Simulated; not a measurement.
## InSi$_{46}$C$_{48}$ (charge +1): geometry relaxation (part 1 of 3)

- system: InSi$_{46}$C$_{48}$ (defect cell, 95 atoms in the cell, total charge +1)
- method: DFT, PBEsol, PAW, plane waves

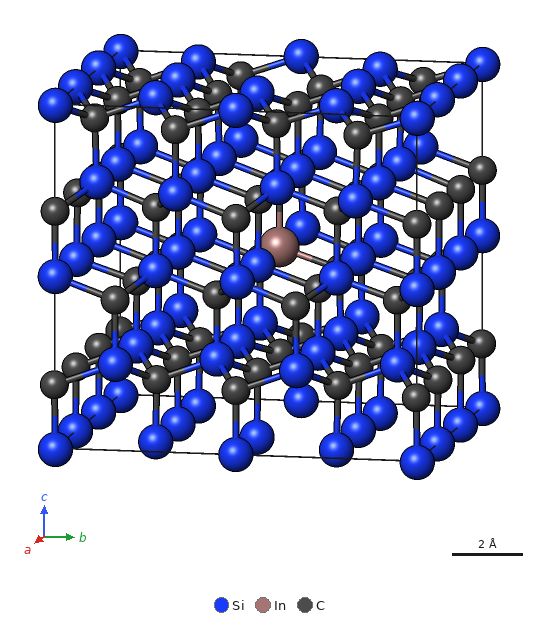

**Figure 1.** The starting structure (ball-and-stick view of the cell of the calculation, seen slightly off an axis). Near neighbours in the crystal (not all of them lie inside the picture): Si has 4 C at 1.81 to 1.97 Å; In has 4 C at 1.85 to 1.89 Å; C has 4 Si at 1.81 to 1.97 Å; C has 3 Si at 1.85 to 1.92 Å; C has 1 In at 1.85 to 1.89 Å and 3 Si at 1.85 to 1.91 Å.

### Summary

| quantity | value |
| --- | --- |
| outcome | converged |
| electrons treated | 388 |
| free energy | −45977.7406 eV |
| Fermi energy | 9.469 eV |
| largest force (length of the vector) at the end | 0.017 eV/Å |
| hardware | 8 threads of AMD EPYC, 16 GiB of memory available, shared host |
| wall time | 2.7 min (CPU time 20 min) |
| peak memory | 3.2 GiB |

Warnings of the run: some starting moments were not kept. The k-point mesh is coarse for a cell of this size, so the results may not be converged.

### The input
```yaml
crystal:
  lattice:
    - [9.234204, 0.000000, 0.000000]
    - [0.000000, 10.662740, 0.000000]
    - [0.000000, 0.000000, 10.075947]
  atoms:
    - { symbol: Si, position: [0.000069, 0.001035, 0.498877] }
    - { symbol: Si, position: [0.332144, 0.000877, 0.501015] }
    - { symbol: Si, position: [0.166016, 0.249345, 0.499143] }
    - { symbol: Si, position: [0.003454, 0.504631, 0.502911] }
    - { symbol: Si, position: [0.668300, 0.999809, 0.496761] }
    - { symbol: Si, position: [0.499927, 0.249464, 0.500729] }
    - { symbol: Si, position: [0.165856, 0.749811, 0.502069] }
    - { symbol: Si, position: [0.832701, 0.247712, 0.499162] }
    - { symbol: Si, position: [0.666620, 0.500661, 0.498570] }
    - { symbol: Si, position: [0.501662, 0.748210, 0.501407] }
    - { symbol: Si, position: [0.834573, 0.748101, 0.496857] }
    - { symbol: Si, position: [0.999001, 0.166514, 0.249811] }
    - { symbol: Si, position: [0.330998, 0.163780, 0.251352] }
    - { symbol: Si, position: [0.167903, 0.416770, 0.249198] }
    - { symbol: Si, position: [0.999367, 0.667744, 0.250507] }
    - { symbol: Si, position: [0.665013, 0.164071, 0.250565] }
    - { symbol: Si, position: [0.500287, 0.415615, 0.248077] }
    - { symbol: Si, position: [0.331488, 0.668950, 0.253924] }
    - { symbol: Si, position: [0.163447, 0.916867, 0.248831] }
    - { symbol: Si, position: [0.830893, 0.417055, 0.248243] }
    - { symbol: Si, position: [0.667657, 0.666570, 0.249387] }
    - { symbol: Si, position: [0.504282, 0.916423, 0.250330] }
    - { symbol: Si, position: [0.831827, 0.916150, 0.250424] }
    - { symbol: Si, position: [0.166876, 0.086131, 0.748912] }
    - { symbol: Si, position: [0.999047, 0.333396, 0.750805] }
    - { symbol: Si, position: [0.497636, 0.083854, 0.750004] }
    - { symbol: Si, position: [0.332797, 0.333497, 0.750103] }
    - { symbol: Si, position: [0.168040, 0.580908, 0.751007] }
    - { symbol: Si, position: [0.004240, 0.831174, 0.750779] }
    - { symbol: Si, position: [0.828287, 0.084957, 0.749627] }
    - { symbol: Si, position: [0.662720, 0.335558, 0.750475] }
    - { symbol: Si, position: [0.499357, 0.580457, 0.750347] }
    - { symbol: Si, position: [0.330730, 0.832241, 0.752755] }
    - { symbol: Si, position: [0.833832, 0.584746, 0.753451] }
    - { symbol: Si, position: [0.667273, 0.834586, 0.750544] }
    - { symbol: Si, position: [0.996682, 0.000844, 0.995869] }
    - { symbol: Si, position: [0.334315, 0.000485, 0.000790] }
    - { symbol: Si, position: [0.169970, 0.246398, 0.001929] }
    - { symbol: Si, position: [0.998781, 0.499804, 0.000345] }
    - { symbol: Si, position: [0.665434, 0.996571, 0.997973] }
    - { symbol: Si, position: [0.499322, 0.249773, 0.001261] }
    - { symbol: Si, position: [0.167402, 0.748434, 0.999203] }
    - { symbol: Si, position: [0.830867, 0.248023, 0.001526] }
    - { symbol: Si, position: [0.669771, 0.498909, 0.999245] }
    - { symbol: Si, position: [0.499256, 0.748115, 0.001512] }
    - { symbol: Si, position: [0.836929, 0.748692, 0.998092] }
    - { symbol: In, position: [0.334967, 0.499741, 0.499754], spin: 0.444 }
    - { symbol: C, position: [0.000619, 0.998639, 0.184397] }
    - { symbol: C, position: [0.333258, 0.001350, 0.189080] }
    - { symbol: C, position: [0.166747, 0.250749, 0.188645] }
    - { symbol: C, position: [0.998415, 0.500067, 0.185871] }
    - { symbol: C, position: [0.668481, 0.998579, 0.184259] }
    - { symbol: C, position: [0.500090, 0.248021, 0.187101] }
    - { symbol: C, position: [0.332594, 0.502188, 0.190756], spin: 0.444 }
    - { symbol: C, position: [0.166173, 0.751393, 0.187792] }
    - { symbol: C, position: [0.835739, 0.251561, 0.183171] }
    - { symbol: C, position: [0.671316, 0.500792, 0.188491] }
    - { symbol: C, position: [0.497808, 0.749336, 0.185677] }
    - { symbol: C, position: [0.831423, 0.752225, 0.184303] }
    - { symbol: C, position: [0.999185, 0.000345, 0.688280] }
    - { symbol: C, position: [0.339428, 0.002108, 0.686324] }
    - { symbol: C, position: [0.164296, 0.251769, 0.685491] }
    - { symbol: C, position: [0.000123, 0.500629, 0.686713] }
    - { symbol: C, position: [0.665020, 0.002174, 0.689759] }
    - { symbol: C, position: [0.502130, 0.253247, 0.687894] }
    - { symbol: C, position: [0.331970, 0.500629, 0.687588], spin: 0.444 }
    - { symbol: C, position: [0.169200, 0.750176, 0.687465] }
    - { symbol: C, position: [0.830647, 0.249521, 0.682854] }
    - { symbol: C, position: [0.665323, 0.502756, 0.689516] }
    - { symbol: C, position: [0.500257, 0.748758, 0.687072] }
    - { symbol: C, position: [0.833683, 0.751780, 0.692138] }
    - { symbol: C, position: [0.997698, 0.166033, 0.436397] }
    - { symbol: C, position: [0.330378, 0.166691, 0.437903] }
    - { symbol: C, position: [0.167639, 0.416882, 0.435700], spin: 0.444 }
    - { symbol: C, position: [0.000240, 0.665174, 0.438524] }
    - { symbol: C, position: [0.663959, 0.165947, 0.439305] }
    - { symbol: C, position: [0.497429, 0.417650, 0.437598], spin: 0.444 }
    - { symbol: C, position: [0.332950, 0.665973, 0.441603], spin: 0.444 }
    - { symbol: C, position: [0.165200, 0.920887, 0.440073] }
    - { symbol: C, position: [0.835077, 0.417463, 0.435346] }
    - { symbol: C, position: [0.663633, 0.667309, 0.436373] }
    - { symbol: C, position: [0.501411, 0.918323, 0.441493] }
    - { symbol: C, position: [0.833861, 0.916058, 0.438557] }
    - { symbol: C, position: [0.168035, 0.083637, 0.935882] }
    - { symbol: C, position: [0.003184, 0.333250, 0.938765] }
    - { symbol: C, position: [0.500454, 0.082970, 0.935854] }
    - { symbol: C, position: [0.334725, 0.330336, 0.936469], spin: 0.444 }
    - { symbol: C, position: [0.168082, 0.585392, 0.935678], spin: 0.444 }
    - { symbol: C, position: [0.997161, 0.836622, 0.940715] }
    - { symbol: C, position: [0.835479, 0.080182, 0.937394] }
    - { symbol: C, position: [0.669577, 0.336290, 0.937557] }
    - { symbol: C, position: [0.498314, 0.580927, 0.939255], spin: 0.444 }
    - { symbol: C, position: [0.330752, 0.834705, 0.936583] }
    - { symbol: C, position: [0.835763, 0.582879, 0.939312] }
    - { symbol: C, position: [0.666490, 0.835245, 0.938904] }
  symmetry: { detect: false }
kpoints:
  mp_grid: { grid: [1, 1, 1], shift: [0.25, 0.25, 0.25] }
hamiltonian:
  xc: pbesol
total_charge: 1
magnetization:
  spin_polarized: true
scf:
  occupations: { method: fermi_dirac, width: 0.01 }
relax:
  f_tol: 0.03
  max_steps: 80
  escape_saddle: false
  adjacent_minimum: "off"
output:
  forces: true
  eigenvalues: true
  populations: true
  charged_corrections: { epsilon: 9.7 }
  write_density: true
  write_potential: true
  elf: true
  volumetric_format: npy
```

Launch command:
```bash
dft run in.yaml --threads 8 --pin off --max-ram 15200MiB --runs-dir r --events-out ev --progress --plain
```

### Output
```
Pseudopotentials: kind: paw
Functional definition: PBEsol
  exchange = pbesol_x
  correlation = pbesol_c
Crystal: 95 atoms, lattice volume = 992.097 Å³
Basis set: ecut = 420 eV, 19405 PW (Γ), exchange–correlation on 128×144×144 points (8 copies of the dense FFT grid, shifted against one another)
Bands: 291, of which v1, the nominal top of the filled ones, is band 194 counted from 1 (193 counted from 0)
Symmetry: 1 space group operations
k-points: 1
Non-local potential: Si, projectors of the file, l = 0: 2, l = 1: 2, l = 2: 2
Non-local potential: In, projectors of the file, l = 0: 2, l = 1: 2, l = 2: 2, l = 3: 2
Non-local potential: C, projectors of the file, l = 0: 2, l = 1: 2, l = 2: 1
PAW form: soft (Blöchl's): semilocal exchange-correlation on the pseudo side does not see the compensation charge
PAW frozen core: Si, regenerated for the run's functional, and the local potential with it (the file was generated under x = pbe(κ = 0.804, μ = 0.2195149727645171), c = pbe(β = 0.06672455060314922))
PAW frozen core: In, regenerated for the run's functional, and the local potential with it (the file was generated under x = pbe(κ = 0.804, μ = 0.2195149727645171), c = pbe(β = 0.06672455060314922))
PAW frozen core: C, regenerated for the run's functional, and the local potential with it (the file was generated under x = pbe(κ = 0.804, μ = 0.2195149727645171), c = pbe(β = 0.06672455060314922))
PAW one-centre angular grid: Si, 110 points (default); XC on 64 Gauss nodes
PAW one-centre angular grid: In, 590 points (default); XC on 64 Gauss nodes
PAW one-centre angular grid: C, 110 points (default); XC on 64 Gauss nodes
Initial density: superposition of atomic densities (chi_scale 0.1, normalization cell, long waves kept (reshape's long-wave potential 0.23 eV rms))
Starting moments: Σ|m| = 3.996 μB on 9 of 95 sites
Initial wavefunctions: pseudopotential atomic-orbital guess
Functional: x = pbesol(κ = 0.804, μ = 0.12345679012345678), c = pbesol(β = 0.046)
SCF iter   1: F=—  HF=-46054.271549 eV  |F-HF|=—  |Δ(HF+E_count)|=         —  Δρ=7.63e-2 (↑7.27e-2 ↓7.63e-2)  dr2=2.76e2  dr2_m=5.19e-1  M=0.000 μB ∫|m|=0.858 μB  β_m=0.30  ethr=3.10e-3  ⟨swp⟩=6.0  Hψ=2528  notcnv=0  defer=123
preconditioner: auto → Resta (q_TF=auto, 2.333 Å⁻¹)  ε∞=4.2  [insulator: Δε(μ)=0.922 eV  Ē_g=12.896 eV  σ=0.010 eV  W_gap=1.00  n_scr=218 (ndim 8)  ℏωp=23.2 eV  f_vac=0.000  D(μ)=0.00/eV (n_scr^D=0)  ε∞_Penn≈4.2]
spin=Collinear: Resta preconditioning applied to the charge; magnetization (m = ρ↑ − ρ↓) channel mixes plain (no charge-response kernel on spin).
SCF iter   2: F=—  HF=-45996.300763 eV  |F-HF|=—  |Δ(HF+E_count)|=    5.80e1  Δρ=4.25e-2 (↑3.96e-2 ↓4.25e-2)  dr2=8.05e1  dr2_m=2.52e-1  M=0.000 μB ∫|m|=0.867 μB  β_m=0.30  ethr=3.10e-3  ⟨swp⟩=3.0  Hψ=1084  notcnv=0  defer=180
SCF iter   3: F=—  HF=-45974.556383 eV  |F-HF|=—  |Δ(HF+E_count)|=    2.17e1  Δρ=2.00e-2 (↑2.00e-2 ↓1.81e-2)  dr2=2.88e1  dr2_m=8.71e-2  M=1.904 μB ∫|m|=2.012 μB  β_m=0.30  ethr=3.10e-3  ⟨swp⟩=4.0  Hψ=824  notcnv=0  defer=180
SCF iter   4: F=—  HF=-45973.192357 eV  |F-HF|=—  |Δ(HF+E_count)|=    1.36e0  Δρ=1.28e-2 (↑1.27e-2 ↓1.28e-2)  dr2=4.79e0  dr2_m=1.09e-1  M=0.008 μB ∫|m|=0.765 μB  β_m=0.30  ethr=3.10e-3  ⟨swp⟩=2.0  Hψ=675  notcnv=0  defer=180
SCF iter   5: F=—  HF=-45973.145985 eV  |F-HF|=—  |Δ(HF+E_count)|=   4.64e-2  Δρ=9.58e-3 (↑9.58e-3 ↓8.18e-3)  dr2=6.99e0  dr2_m=6.88e-2  M=0.000 μB ∫|m|=0.481 μB  β_m=0.30  ethr=1.23e-3  ⟨swp⟩=3.0  Hψ=707  notcnv=0  defer=180
SCF iter   6: F=—  HF=-45972.781682 eV  |F-HF|=—  |Δ(HF+E_count)|=   3.64e-1  Δρ=6.15e-3 (↑6.15e-3 ↓5.44e-3)  dr2=4.16e0  dr2_m=3.62e-2  M=0.000 μB ∫|m|=0.429 μB  β_m=0.30  ethr=1.23e-3  ⟨swp⟩=2.0  Hψ=408  notcnv=0  defer=180
SCF iter   7: F=—  HF=-45972.514655 eV  |F-HF|=—  |Δ(HF+E_count)|=   2.67e-1  Δρ=4.03e-3 (↑4.03e-3 ↓3.76e-3)  dr2=1.89e0  dr2_m=1.92e-2  M=0.000 μB ∫|m|=0.400 μB  β_m=0.30  ethr=1.07e-3  ⟨swp⟩=1.5  Hψ=405  notcnv=0  defer=180
SCF iter   8: F=—  HF=-45972.391677 eV  |F-HF|=—  |Δ(HF+E_count)|=   1.23e-1  Δρ=2.58e-3 (↑2.58e-3 ↓2.48e-3)  dr2=7.18e-1  dr2_m=1.07e-2  M=0.000 μB ∫|m|=0.380 μB  β_m=0.30  ethr=4.86e-4  ⟨swp⟩=1.0  Hψ=402  notcnv=0  defer=180
Mixer restart at iter 8: flushing history
spin-set hold released at iteration 8 (site moments contracting): the magnetisation degrees of freedom join the quasi-Newton model from the next iteration; the mixer history was flushed
SCF iter   9: F=—  HF=-45972.353281 eV  |F-HF|=—  |Δ(HF+E_count)|=   3.84e-2  Δρ=2.19e-3 (↑2.19e-3 ↓1.79e-3)  dr2=3.58e-1  dr2_m=6.86e-3  M=0.019 μB ∫|m|=0.486 μB  β_m=0.25  ethr=1.85e-4  ⟨swp⟩=2.0  Hψ=683  notcnv=0  defer=180
SCF iter  10: F=—  HF=-45972.338350 eV  |F-HF|=—  |Δ(HF+E_count)|=   1.49e-2  Δρ=1.12e-3 (↑1.04e-3 ↓1.12e-3)  dr2=4.99e-2  dr2_m=4.99e-3  M=0.003 μB ∫|m|=0.421 μB  β_m=0.35  ethr=9.24e-5  ⟨swp⟩=2.0  Hψ=414  notcnv=0  defer=180
SCF iter  11: F=—  HF=-45972.337581 eV  |F-HF|=—  |Δ(HF+E_count)|=   7.69e-4  Δρ=9.45e-4 (↑9.45e-4 ↓5.41e-4)  dr2=3.21e-2  dr2_m=2.06e-3  M=0.004 μB ∫|m|=0.481 μB  β_m=0.32  ethr=1.29e-5  ⟨swp⟩=2.5  Hψ=749  notcnv=0  defer=180
SCF iter  12: F=—  HF=-45972.337327 eV  |F-HF|=—  |Δ(HF+E_count)|=   2.54e-4  Δρ=5.79e-4 (↑5.79e-4 ↓2.52e-4)  dr2=1.21e-2  dr2_m=9.03e-4  M=0.004 μB ∫|m|=0.516 μB  β_m=0.46  ethr=8.27e-6  ⟨swp⟩=2.0  Hψ=407  notcnv=0  defer=180
SCF iter  13: F=—  HF=-45972.340151 eV  |F-HF|=—  |Δ(HF+E_count)|=   2.82e-3  Δρ=3.18e-4 (↑2.30e-4 ↓3.18e-4)  dr2=4.13e-3  dr2_m=4.20e-4  M=0.002 μB ∫|m|=0.561 μB  β_m=0.66  ethr=3.12e-6  ⟨swp⟩=2.0  Hψ=594  notcnv=0  defer=180
SCF iter  14: F=—  HF=-45972.341485 eV  |F-HF|=—  |Δ(HF+E_count)|=   1.33e-3  Δρ=3.76e-4 (↑3.61e-4 ↓3.76e-4)  dr2=8.20e-3  dr2_m=4.81e-4  M=0.002 μB ∫|m|=0.635 μB  β_m=0.50  ethr=1.06e-6  ⟨swp⟩=2.0  Hψ=710  notcnv=0  defer=180
SCF iter  15: F=—  HF=-45972.343052 eV  |F-HF|=—  |Δ(HF+E_count)|=   1.57e-3  Δρ=6.40e-4 (↑6.40e-4 ↓2.36e-4)  dr2=1.55e-2  dr2_m=1.11e-3  M=0.003 μB ∫|m|=0.774 μB  β_m=0.07  ethr=1.06e-6  ⟨swp⟩=2.0  Hψ=711  notcnv=0  defer=180
SCF iter  16: F=—  HF=-45972.342802 eV  |F-HF|=—  |Δ(HF+E_count)|=   2.49e-4  Δρ=4.08e-4 (↑4.08e-4 ↓2.20e-4)  dr2=2.54e-3  dr2_m=8.09e-4  M=0.003 μB ∫|m|=0.788 μB  β_m=0.28  ethr=1.06e-6  ⟨swp⟩=2.0  Hψ=411  notcnv=0  defer=180
SCF iter  17: F=—  HF=-45972.345619 eV  |F-HF|=—  |Δ(HF+E_count)|=   2.82e-3  Δρ=3.67e-4 (↑3.67e-4 ↓1.90e-4)  dr2=1.25e-3  dr2_m=6.61e-4  M=0.002 μB ∫|m|=0.986 μB  β_m=0.53  ethr=6.53e-7  ⟨swp⟩=3.0  Hψ=797  notcnv=0  defer=180
SCF iter  18: F=—  HF=-45972.348331 eV  |F-HF|=—  |Δ(HF+E_count)|=   2.71e-3  Δρ=1.42e-4 (↑1.32e-4 ↓1.42e-4)  dr2=2.34e-4  dr2_m=1.44e-4  M=0.001 μB ∫|m|=1.228 μB  β_m=0.66  ethr=3.21e-7  ⟨swp⟩=3.0  Hψ=949  notcnv=0  defer=180
SCF iter  19: F=—  HF=-45972.348770 eV  |F-HF|=—  |Δ(HF+E_count)|=   4.39e-4  Δρ=1.51e-4 (↑1.51e-4 ↓1.21e-4)  dr2=7.47e-5  dr2_m=1.62e-4  M=0.001 μB ∫|m|=1.352 μB  β_m=0.83  ethr=6.03e-8  ⟨swp⟩=3.0  Hψ=947  notcnv=0  defer=180
SCF iter  20: F=—  HF=-45972.348864 eV  |F-HF|=—  |Δ(HF+E_count)|=   9.38e-5  Δρ=1.47e-4 (↑1.47e-4 ↓1.20e-4)  dr2=1.39e-4  dr2_m=1.50e-4  M=0.001 μB ∫|m|=1.278 μB  β_m=0.92  ethr=1.92e-8  ⟨swp⟩=3.0  Hψ=1034  notcnv=0  defer=180
at 1 of the mixer's solves, the last at iteration 21, it left a direction of its history that read negative out of its fit and stepped the other way along it
WARN: the starting moments were not kept: 4 of 9 ended reversed and 3 kept their direction, counting a site from 0.1 of the cell's largest site moment. The largest reversed, site 86 (counted from 0, in the order of the report's site_moments_mub), started with +0.444 μB and closes at -1.5e-1 μB in its sphere. The net magnetisation is 7.8e-4 μB in size, at most 0.1 of the 3.996 μB that the starting
relax step   1: F+E_penalty+E_count = -45972.35365964 eV  Δ(F+E_penalty+E_count) = +0.000e0 eV  max|allowed force component| = 7.229e0 eV/Å  Δτ_max = 0.0000 Å  (42 SCF iters, dr2 threshold 2.25e-5 eV, accepted)
Initial density: handed on by an earlier stage of this run
Starting moments: Σ|m| = 3.996 μB on 9 of 95 sites; this step starts from the density that it was given
Initial wavefunctions: those handed on with the density
preconditioner: auto → Resta (q_TF=auto, 2.333 Å⁻¹)  ε∞=4.8  [insulator: Δε(μ)=0.241 eV  Ē_g=11.959 eV  σ=0.010 eV  W_gap=1.00  n_scr=218 (ndim 8)  ℏωp=23.2 eV  f_vac=0.000  D(μ)=0.00/eV (n_scr^D=0)  ε∞_Penn≈4.8]
spin=Collinear: Resta preconditioning applied to the charge; magnetization (m = ρ↑ − ρ↓) channel mixes plain (no charge-response kernel on spin).
the starting moments were not kept: 2 of 9 ended reversed and 3 kept their direction, counting a site from 0.1 of the cell's largest site moment. The largest reversed, site 86 (counted from 0, in the order of the report's site_moments_mub), started with +0.444 μB and closes at -1.6e-1 μB in its sphere. The net magnetisation is 1.3e-5 μB in size, at most 0.1 of the 3.996 μB that the starting moment
relax step   2: F+E_penalty+E_count = -45976.68283204 eV  Δ(F+E_penalty+E_count) = -4.329e0 eV  max|allowed force component| = 2.159e0 eV/Å  Δτ_max = 0.1778 Å  (22 SCF iters, dr2 threshold 1.00e-4 eV, accepted)
preconditioner: auto → Resta (q_TF=auto, 2.333 Å⁻¹)  ε∞=4.8  [insulator: Δε(μ)=0.231 eV  Ē_g=11.984 eV  σ=0.010 eV  W_gap=1.00  n_scr=218 (ndim 8)  ℏωp=23.2 eV  f_vac=0.000  D(μ)=0.00/eV (n_scr^D=0)  ε∞_Penn≈4.8]
spin=Collinear: Resta preconditioning applied to the charge; magnetization (m = ρ↑ − ρ↓) channel mixes plain (no charge-response kernel on spin).
the starting moments were not kept: 2 of 9 ended reversed and 3 kept their direction, counting a site from 0.1 of the cell's largest site moment. The largest reversed, site 86 (counted from 0, in the order of the report's site_moments_mub), started with +0.444 μB and closes at -1.0e-1 μB in its sphere. The net magnetisation is 3.0e-5 μB in size, at most 0.1 of the 3.996 μB that the starting moment
```
